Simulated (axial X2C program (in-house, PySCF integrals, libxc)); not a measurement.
Relativistic diatomic calculation, with input and output: SgSi⁺

- system: SgSi⁺, single determinant with M_S = 3/2 and |Λ| = 3 (not the lowest found).
- method: PBE0, spin-free X2C-1e, Sg dyall-cv3z, Si dyall-v3z (cores contracted) (axial X2C program (in-house, PySCF integrals, libxc))

The input:
```
{"zs": [106, 14], "q": 1, "bas": ["dyall-cv3z", "dyall-v3z"], "levels": ["PBE0", "HF", "BHandHLYP"], "cc": true, "r0": 2.59, "thr": -1.0, "nmax": 90, "npts": 10, "nst": 2, "ntry": 6}
```

The line is the task of a batch: nuclear charges, charge, bases, the levels to run, a first guess of the distance and further settings. This report covers PBE0 without spin-orbit coupling. The log is that of the reference distance 2.369 Å, started from orbitals converged before.

Hardware: 1 CPU thread, shared host.

Launched within a batch (the task file carries these settings):
```bash
python <driver script> task.json out
```

The program's output:
```
spin-free X2C-1e  PBE0
basis functions 268  fitting functions 1240  grid points 5083
iter        total energy     max residual
   1     -40823.053808118     9.56e-06
   2     -40823.053808127     2.05e-05
   3     -40823.053808131     1.05e-05
   4     -40823.053808135     4.17e-06
   5     -40823.053808139     1.78e-06
   6     -40823.053808139     1.82e-06
converged
one-electron -55738.51675733  Coulomb 15245.18958725  exact exchange -162.17712436  xc functional -499.03916377  nuclear repulsion 331.48965007
```

The points of the curve:

| R (Å) | E (hartree) | dipole (D; origin at the first atom, positive when the second is positive) | highest filled (eV) | lowest empty (eV) |
| --- | --- | --- | --- | --- |
| 2.298 | −40823.052395 | 2.42 | −11.76 | −9.74 |
| 2.369 | −40823.053808 | 2.66 | −11.55 | −9.61 |
| 2.452 | −40823.051769 | 2.95 | −11.33 | −9.55 |
| 2.535 | −40823.047114 | 3.23 | −11.15 | −9.51 |
| 2.641 | −40823.039171 | 3.60 | −10.99 | −9.46 |

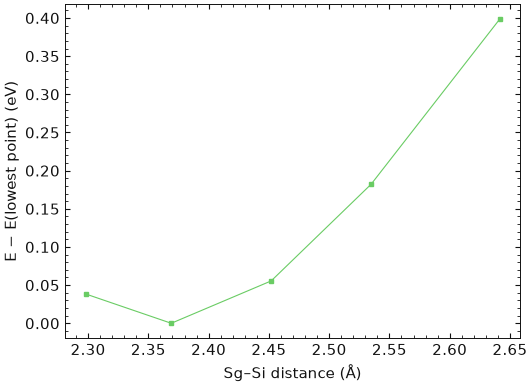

**Figure 1.** Energy at 5 bond lengths, for one set of occupations held fixed; the line joins the points. The lowest point is at 2.37 Å; the points are too few or too rough near it for spectroscopic constants. The lowest point lies 3.60 eV below Sg⁺ + Si.

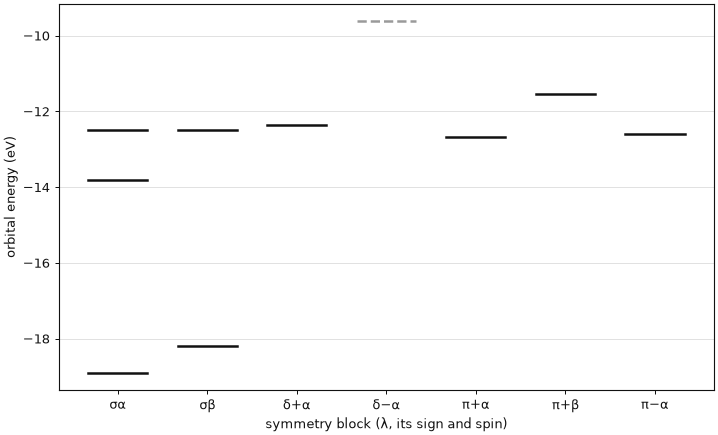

**Figure 2.** Orbital energies near the frontier at 2.37 Å, filled (solid) and empty (dashed); a label such as π−α means λ = −1 and α spin. The highest filled orbital (π+β; 55 % Sg d, 35 % Si p) lies at −11.55 eV, the lowest empty one (δ−α; 99 % Sg d) at −9.61 eV.

Key numbers:

```tsv
quantity	value
outcome	converged
largest ⟨S²⟩ along the curve	4.07
wall time	7.4 s
```

Notes:

Limits: 5 of the 10 points asked for were kept.
